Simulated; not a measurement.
**Cs3N (model cell, started as anti-ReO3 type): phonon inputs changed**

Aim: a phonon run on Cs3N (model cell, started as anti-ReO3 type) at the usual settings, then tests of other inputs against it.

Program: an electronic-structure code. Level of theory: DFT PBE, scalar-relativistic, plane waves, PAW. Results are calculated unless marked as measured.

The structure was built from a prototype and need not be the compound's stable phase.

### 1. The starting structure

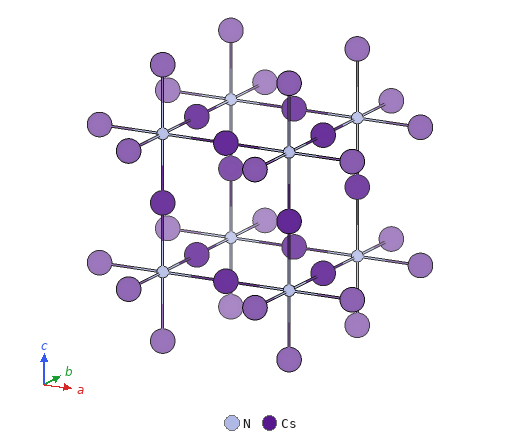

Start, viewed from a free direction; nitrogen light blue, caesium purple. Some periodic images of atoms are drawn too.

### 2. Modes at Γ

The cell comes from relaxations at this level that are not shown. The zone centre is the only wavevector solved here; it holds the modes that light can see, as far as symmetry allows. No field response is asked, since the mesh shows no gap.

Contents of input.yaml:

```yaml
crystal:
  lattice:
    - [6.1776024162, 0.0, 0.0]
    - [0.0, 6.1776024162, 0.0]
    - [0.0, 0.0, 6.1776024162]
  atoms:
    - { symbol: "N", position: [0.0, 0.0, 0.0] }
    - { symbol: Cs, position: [0.5, 0.0, 0.0] }
    - { symbol: Cs, position: [0.0, 0.5, 0.0] }
    - { symbol: Cs, position: [0.0, 0.0, 0.5] }
kpoints:
  mp_grid: { grid: [6, 6, 6] }
hamiltonian:
  xc: pbe
scf:
  occupations: { method: methfessel_paxton, width: 0.15 }
output:
  eigenvalues: true
phonons:
  method: dfpt
```

On the command line:

```sh
dft run input.yaml --threads 4 --pin off --max-ram 7168MiB --backend cpu --events-out ev --progress --plain --runs-dir out
```

Numbers of over 12 decimals in the logs are rounded to 6 here.

Output:

```text
zone centre: on kpoints.mp_grid the ground state, and the responses unless they are solved on pairs of k-points, stand on 64 of the mesh's 216 k-points, reduced under 8 symmetry operations, with k and −k counted as one. Each operation leaves every solved displacement unchanged or reverses it
Engine: dft, aarch64-unknown-linux-gnu
Pseudopotentials: kind: paw
Pseudopotential: N, paw, valence charge 5, recommended cutoff 420 eV (normal), N.paw
Pseudopotential: Cs, paw, valence charge 9, recommended cutoff 420 eV (normal), Cs.paw
Functional definition: PBE
  parameter kappa = 0.804
  parameter beta = 0.066725
  exchange = pbe_x(kappa = kappa, mu = beta*pi^2/3)
  correlation = pbe_c(beta = beta)
Crystal: 4 atoms, lattice volume = 235.754 Å³
Basis set: ecut = 420 eV, 4625 PW (Γ), exchange–correlation on 90×90×90 points (8 copies of the dense FFT grid, shifted against one another)
Bands: 20, of which v1, the nominal top of the filled ones, is band 16 counted from 1 (15 counted from 0)
Symmetry: 48 space group operations
k-points: 64 of 216 (irreducible under 8 space group operations)
Non-local potential: N, projectors of the file, l = 0: 2, l = 1: 2, l = 2: 1
Non-local potential: Cs, projectors of the file, l = 0: 3, l = 1: 2, l = 2: 2, l = 3: 2
PAW form: soft (Blöchl's): semilocal exchange-correlation on the pseudo side does not see the compensation charge
PAW one-centre angular grid: N, 110 points (default); XC on 64 Gauss nodes
PAW one-centre angular grid: Cs, 194 points (default); XC on 64 Gauss nodes
Initial density: superposition of atomic densities (neutral atoms: chi_scale 0, normalization atom), corrected by the library's trained network
Initial wavefunctions: pseudopotential atomic-orbital guess
Functional: x = pbe(κ = 0.804, μ = 0.219515), c = pbe(β = 0.066725)
SCF iter   1: F=—  HF=-17394.451219 eV  |F-HF|=—  |Δ(HF+E_count)|=         —  Δρ=3.85e-2  dr2=1.05e1  ethr=1.77e-3  ⟨swp⟩=7.8  Hψ=7139  notcnv=0
preconditioner: auto → LDOS  [metal: Δε(μ)=0.032 eV  Ē_g=8.749 eV  σ=0.150 eV  W_gap=0.18  n_scr=26 (ndim 8)  ℏωp=12.3 eV  f_vac=0.130  D(μ)=7.37/eV (n_scr^D=56)  β→1.0]
SCF iter   2: F=—  HF=-17393.946417 eV  |F-HF|=—  |Δ(HF+E_count)|=   5.05e-1  S|Δr|=    0.00e0  Δρ=4.63e-3  dr2=8.35e-2  ethr=1.77e-3  ⟨swp⟩=3.0  Hψ=2702  notcnv=0
SCF iter   3: F=—  HF=-17393.967542 eV  |F-HF|=—  |Δ(HF+E_count)|=   2.11e-2  S|Δr|=    0.00e0  Δρ=3.78e-3  dr2=7.49e-2  ethr=2.61e-4  ⟨swp⟩=2.1  Hψ=2540  notcnv=0
SCF iter   4: F=—  HF=-17393.967548 eV  |F-HF|=—  |Δ(HF+E_count)|=   5.94e-6  S|Δr|=    0.00e0  Δρ=1.04e-3  dr2=5.95e-3  ethr=2.34e-4  ⟨swp⟩=1.0  Hψ=1280  notcnv=0
SCF iter   5: F=—  HF=-17393.967631 eV  |F-HF|=—  |Δ(HF+E_count)|=   8.32e-5  S|Δr|=    0.00e0  Δρ=1.54e-4  dr2=1.14e-4  ethr=1.86e-5  ⟨swp⟩=1.3  Hψ=1305  notcnv=0
SCF iter   6: F=—  HF=-17393.967679 eV  |F-HF|=—  |Δ(HF+E_count)|=   4.80e-5  S|Δr|=    0.00e0  Δρ=3.50e-5  dr2=5.18e-6  ethr=3.57e-7  ⟨swp⟩=2.3  Hψ=1860  notcnv=0
SCF iter   7: F=—  HF=-17393.967679 eV  |F-HF|=—  |Δ(HF+E_count)|=   2.08e-7  S|Δr|=    0.00e0  Δρ=1.47e-5  dr2=7.76e-7  ethr=1.62e-8  ⟨swp⟩=2.8  Hψ=2344  notcnv=0
SCF iter   8: F=—  HF=-17393.967649 eV  |F-HF|=—  |Δ(HF+E_count)|=   3.01e-5  S|Δr|=    0.00e0  Δρ=9.27e-6  dr2=4.58e-7  ethr=2.43e-9  ⟨swp⟩=2.2  Hψ=1880  notcnv=0
SCF iter   9: F=—  HF=-17393.967649 eV  |F-HF|=—  |Δ(HF+E_count)|=   2.07e-8  S|Δr|=    0.00e0  Δρ=2.70e-6  dr2=4.28e-8  ethr=1.43e-9  ⟨swp⟩=1.4  Hψ=1322  notcnv=0
SCF iter  10: F=—  HF=-17393.967649 eV  |F-HF|=—  |Δ(HF+E_count)|=  7.75e-10  S|Δr|=    0.00e0  Δρ=5.70e-7  dr2=1.18e-9  ethr=1.34e-10  ⟨swp⟩=2.0  Hψ=1457  notcnv=0
SCF iter  11: F=—  HF=-17393.967649 eV  |F-HF|=—  |Δ(HF+E_count)|=  2.07e-10  S|Δr|=    0.00e0  Δρ=2.26e-7  dr2=1.83e-10  ethr=3.69e-12  ⟨swp⟩=2.0  Hψ=2172  notcnv=0
SCF iter  12: F=—  HF=-17393.967649 eV  |F-HF|=—  |Δ(HF+E_count)|=  1.09e-11  S|Δr|=    0.00e0  Δρ=6.66e-8  dr2=1.76e-11  ethr=1.00e-12  ⟨swp⟩=1.0  Hψ=1280  notcnv=0
SCF iter  13: F=-17393.967649 eV  HF=-17393.967649 eV  |F-HF|=7.28e-12  |Δ(HF+E_count)|=  7.28e-12  S|Δr|=    0.00e0  Δρ=7.80e-9  dr2=2.75e-13  ethr=1.00e-12  ⟨swp⟩=5.6  Hψ=5032  notcnv=0
SCF 1 converged in 13 iterations: F = -17393.967649 eV  dr2 = 2.75e-13
  greatest PAW one-centre occupation: 0.928 electrons in one spin orbital (limit 2), on the Cs atom at site 3 (counted from 0), in its partial waves of l = 0
DFPT response loops at Γ: preconditioner auto → Kerker (q_TF=auto, 1.956 Å⁻¹) (partly filled bands, converged f_vac=0.000); β = 1.00, the filter's whole step (`scf.mixing.beta` (0.50) is not read by the response loops under this deck's `scf.mixing.preconditioner`; to damp them name `kerker` or `kerker_dos`, under which they read `scf.mixing.beta`, and type it under 1.00, their step now; both keys bind the ground state too); Broyden in place of MSR1
SCF converged after 13 iterations
Stability not checked: this state was not tested for a lower state beside it, because cold or Methfessel-Paxton smearing, or corrected tetrahedra, fill the levels in a way that the test cannot read (fill_not_monotonic; see scf.lower_state_search)
Free energy (F): -17393.967649 eV
Harris-Foulkes:  -17393.967649 eV  (|F-HF|=7.28e-12)
Internal energy: -17393.964201 eV  (E = F + TS)
E sigma→0 (E₀):  -17393.966787 eV
Entropy (-TS):   -0.003448 eV (-0.862 meV/atom)
Fermi energy:    3.995805 eV
--- Per-component energies (eV) ---
  E_band       = -210.182312
  E_kinetic    = 550.865015
  E_local      = -1491.432693  (includes V_loc(G=0)·N_el)
  E_nonlocal   = 137.093525
  E_hartree    = 563.105680
  E_xc         = -581.044215
  E_vxc        = -453.088321  (∫ρ·V_xc dr)
  E_paw        = -15326.192426  (= ΣΔE_a)
  E_vpaw       = -79.831294  (= ΣTr[D̂ρ^β])
  E_aug_tail   = 0.000080  (compensation charges beyond the density's cutoff)
  E_ewald      = -1246.359166
  E_smearing   = -0.003448  (= −TS)
  E_closure    = 0.000000  (closes the sum)
  Σ components = -17393.967649   (vs F -17393.967649, Δ=0.00e0)
--- Band table (eV; the first three rows and the last of 64) ---
  k-point 0: bands = [... 12 lower, -5.3336, 2.7930, 4.1895, 4.1895, 4.1895, 5.0227, 5.0227, 5.9726]
  k-point 1: bands = [... 12 lower, -5.2649, 2.9439, 3.9398, 4.1570, 4.1570, 4.9594, 5.2104, 6.0452]
  k-point 2: bands = [... 12 lower, -5.1088, 3.2779, 3.5892, 4.1009, 4.1009, 4.6345, 5.7046, 6.1293]
  k-point 63: bands = [... 12 lower, -4.8109, 2.9116, 2.9116, 2.9116, 4.0040, 6.2508, 6.2508, 6.2508]
--- Phonons (Γ-DFPT): 3 representative perturbations + reference, on 64 of 216 k-points (Σ response iterations 9) ---
  k mesh reduced under 8 symmetry operations, with k and −k counted as one. Each operation leaves every solved displacement unchanged or reverses it
  ASR residual: 2.990e-5 → 0.000e0 eV/Å²; symmetrization residual: 3.575e-6 eV/Å²
  ASR residual per site (eV/Å²): 2.99e-5 1.35e-5 1.35e-5 1.35e-5
  Γ frequencies (cm⁻¹): 0.00 0.00 0.00 22.25 22.25 22.25 51.87 51.87 51.87 85.19 85.19 85.19
  non-analytic LO–TO correction: not included (Born effective charges unavailable; polar crystals: no LO–TO splitting at Γ)
```

It took 68 s on 4 threads of Arm Neoverse N1, shared host; peak memory 1.6 GiB; 4.3 min of CPU time.

This step gave:

```
volume per atom                                         : 58.94 Å³
gap on the k-mesh                                       : 0 eV
sum-rule residual before enforcement                    : 2.99e-5 eV/Å²
point group                                             : m-3m
highest optical mode at the zone centre (no LO-TO term) : 85.19 cm⁻¹
lowest optical zone-centre mode                         : 22.25 cm⁻¹
```

Patterns of degenerate modes are one choice out of their space. The modes at Γ (shares of kinetic energy by element, %):

```tsv
mode	frequency (cm⁻¹)	symmetry	N %	Cs %
1	0.0	acoustic	3	97
2	0.0	acoustic	3	97
3	0.0	acoustic	3	97
4	22.2	T2u	0	100
5	22.2	T2u	0	100
6	22.2	T2u	0	100
7	51.9	T1u	13	87
8	51.9	T1u	13	87
9	51.9	T1u	13	87
10	85.2	T1u	84	16
11	85.2	T1u	84	16
12	85.2	T1u	84	16
```

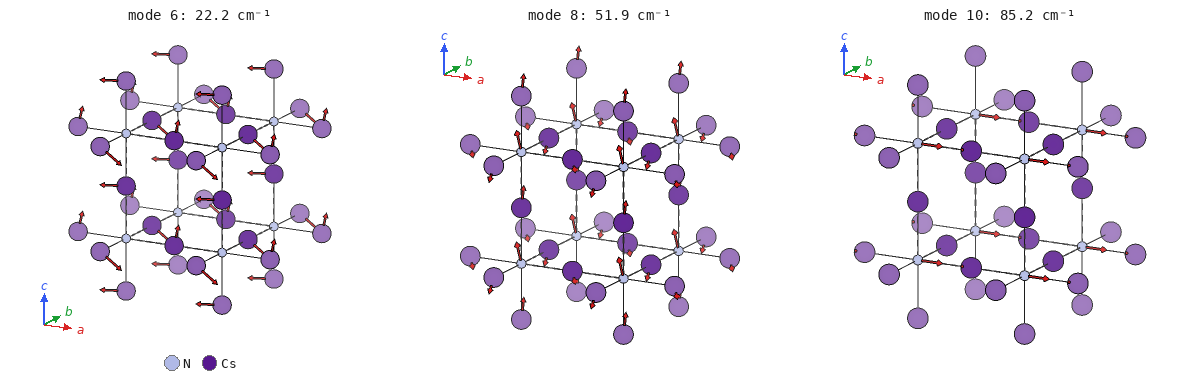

Displacement patterns of modes 6, 8 and 10 at Γ; arrows are exaggerated. Some periodic images of atoms are drawn too.

Before it was imposed, the acoustic sum rule was missed by 3.0e-5 eV/Å². Small misses are needed for a sound result but don't prove that mesh and cutoff are converged. The lowest optical mode is real, 22.2 cm⁻¹.

### 3. Test: a typed displacement of 0.3 Å

The change under test: a typed displacement of 0.3 Å. A short step drowns in force noise and a long one picks up anharmonic terms. Against the base run the input also has finite displacements, to which this key belongs, in place of linear response, in the unit cell and a cap on SCF iterations.

Edit input.yaml of step 2 so:

```diff
@@ -16,2 +16,3 @@
   occupations: { method: methfessel_paxton, width: 0.15 }
+  max_iter: 100
 output:
@@ -19,2 +20,4 @@
 phonons:
-  method: dfpt
+  method: fd
+  supercell: [1, 1, 1]
+  amplitude: 0.3
```

Output:

```text
Engine: dft, aarch64-unknown-linux-gnu
Pseudopotentials: kind: paw
Pseudopotential: N, paw, valence charge 5, recommended cutoff 420 eV (normal), N.paw
Pseudopotential: Cs, paw, valence charge 9, recommended cutoff 420 eV (normal), Cs.paw
Functional definition: PBE
  parameter kappa = 0.804
  parameter beta = 0.066725
  exchange = pbe_x(kappa = kappa, mu = beta*pi^2/3)
  correlation = pbe_c(beta = beta)
Crystal: 4 atoms, lattice volume = 235.754 Å³
Basis set: ecut = 420 eV, 4625 PW (Γ), exchange–correlation on 90×90×90 points (8 copies of the dense FFT grid, shifted against one another)
Bands: 20, of which v1, the nominal top of the filled ones, is band 16 counted from 1 (15 counted from 0)
Symmetry: 48 space group operations
k-points: 20 of 216
Non-local potential: N, projectors of the file, l = 0: 2, l = 1: 2, l = 2: 1
Non-local potential: Cs, projectors of the file, l = 0: 3, l = 1: 2, l = 2: 2, l = 3: 2
PAW form: soft (Blöchl's): semilocal exchange-correlation on the pseudo side does not see the compensation charge
PAW one-centre angular grid: N, 110 points (default); XC on 64 Gauss nodes
PAW one-centre angular grid: Cs, 194 points (default); XC on 64 Gauss nodes
Initial density: superposition of atomic densities (neutral atoms: chi_scale 0, normalization atom), corrected by the library's trained network
Initial wavefunctions: pseudopotential atomic-orbital guess
Functional: x = pbe(κ = 0.804, μ = 0.219515), c = pbe(β = 0.066725)
SCF iter   1: F=—  HF=-17394.449729 eV  |F-HF|=—  |Δ(HF+E_count)|=         —  Δρ=3.85e-2  dr2=1.05e1  ethr=1.77e-3  ⟨swp⟩=7.8  Hψ=2192  notcnv=0
preconditioner: auto → LDOS  [metal: Δε(μ)=0.033 eV  Ē_g=8.749 eV  σ=0.150 eV  W_gap=0.18  n_scr=26 (ndim 8)  ℏωp=12.3 eV  f_vac=0.130  D(μ)=7.38/eV (n_scr^D=56)  β→1.0]
SCF iter   2: F=—  HF=-17393.946388 eV  |F-HF|=—  |Δ(HF+E_count)|=   5.03e-1  S|Δr|=    0.00e0  Δρ=4.58e-3  dr2=8.20e-2  ethr=1.77e-3  ⟨swp⟩=2.9  Hψ=798  notcnv=0
SCF iter   3: F=—  HF=-17393.967556 eV  |F-HF|=—  |Δ(HF+E_count)|=   2.12e-2  S|Δr|=    0.00e0  Δρ=3.76e-3  dr2=7.43e-2  ethr=2.56e-4  ⟨swp⟩=2.1  Hψ=780  notcnv=0
SCF iter   4: F=—  HF=-17393.967481 eV  |F-HF|=—  |Δ(HF+E_count)|=   7.48e-5  S|Δr|=    0.00e0  Δρ=9.96e-4  dr2=5.47e-3  ethr=2.32e-4  ⟨swp⟩=1.0  Hψ=400  notcnv=0
SCF iter   5: F=—  HF=-17393.967591 eV  |F-HF|=—  |Δ(HF+E_count)|=   1.10e-4  S|Δr|=    0.00e0  Δρ=1.21e-4  dr2=6.63e-5  ethr=1.71e-5  ⟨swp⟩=1.6  Hψ=416  notcnv=0
SCF iter   6: F=—  HF=-17393.967679 eV  |F-HF|=—  |Δ(HF+E_count)|=   8.81e-5  S|Δr|=    0.00e0  Δρ=3.06e-5  dr2=4.36e-6  ethr=2.07e-7  ⟨swp⟩=2.7  Hψ=725  notcnv=0
SCF iter   7: F=—  HF=-17393.967677 eV  |F-HF|=—  |Δ(HF+E_count)|=   2.57e-6  S|Δr|=    0.00e0  Δρ=1.15e-5  dr2=5.33e-7  ethr=1.36e-8  ⟨swp⟩=3.0  Hψ=748  notcnv=0
SCF iter   8: F=—  HF=-17393.967649 eV  |F-HF|=—  |Δ(HF+E_count)|=   2.76e-5  S|Δr|=    0.00e0  Δρ=7.64e-6  dr2=3.16e-7  ethr=1.67e-9  ⟨swp⟩=3.0  Hψ=741  notcnv=0
SCF iter   9: F=—  HF=-17393.967649 eV  |F-HF|=—  |Δ(HF+E_count)|=   1.07e-8  S|Δr|=    0.00e0  Δρ=1.43e-6  dr2=1.86e-8  ethr=9.87e-10  ⟨swp⟩=1.8  Hψ=423  notcnv=0
SCF iter  10: F=-17393.967649 eV  HF=-17393.967649 eV  |F-HF|=3.57e-10  |Δ(HF+E_count)|=  5.53e-10  S|Δr|=    0.00e0  Δρ=2.51e-7  dr2=7.87e-10  ethr=3.13e-12  ⟨swp⟩=4.0  Hψ=1610  notcnv=0
SCF 1 converged in 10 iterations: F = -17393.967649 eV  dr2 = 7.87e-10
[...]
Symmetry: 6 space group operations
k-points: 32 of 216 (time reversal used)
[...]
SCF 2 converged in 13 iterations: F = -17393.952501 eV  dr2 = 6.40e-12
Symmetry: 2 space group operations
k-points: 68 of 216 (time reversal used)
[...]
SCF 3 converged in 12 iterations: F = -17393.938510 eV  dr2 = 3.71e-11
[...]
the harmonic batch is solved at displacements of 0.01875 Å and a dr2 threshold of 1.0e-9 eV too, to whose constants those of the typed 0.3 Å and 1.0e-9 eV are held (scf.occupations.method, Limitations)
[...]
SCF 4 converged in 10 iterations: F = -17393.967649 eV  dr2 = 7.87e-10
[...]
SCF 5 converged in 9 iterations: F = -17393.967591 eV  dr2 = 2.37e-11
[...]
SCF 6 converged in 9 iterations: F = -17393.967534 eV  dr2 = 7.98e-11
WARN: the harmonic batch is taken at displacements of 0.01875 Å and a dr2 threshold of 1.0e-9 eV from here on, in place of the typed 0.3 Å and 1.0e-9 eV, a step that its levels, its solves or its constants may not bear out (scf.occupations.method, Limitations); of what is allowed (1 % of a squared frequency or a pattern's product, and what the solves leave) the two part by 4.59
the harmonic batch is solved at displacements of 0.009375 Å and a dr2 threshold of 8.8e-10 eV too, to whose constants those of 0.01875 Å and 1.0e-9 eV are held (scf.occupations.method, Limitations)
[...]
SCF 7 converged in 10 iterations: F = -17393.967649 eV  dr2 = 7.87e-10
[...]
```

Run time: 60 s. Hardware: 4 threads; peak memory 0.65 GiB.

The run was cut off at the time limit after its SCF cycle had converged; no result of it is taken.

The program's message: “Warning: RAYON_”

The fault put into the input: a displacement far too long.

[end of part 1 of 2]

[Logs are printed without paths, hosts, clocks, repeated set-up lines and the standing remarks that a program may print on its own settings, such as how far it seeks lower states.]

[Hosts, paths, dates, database ids (printed as entryN), source tags and the programs' standing remarks are cut or masked in the printed files.]
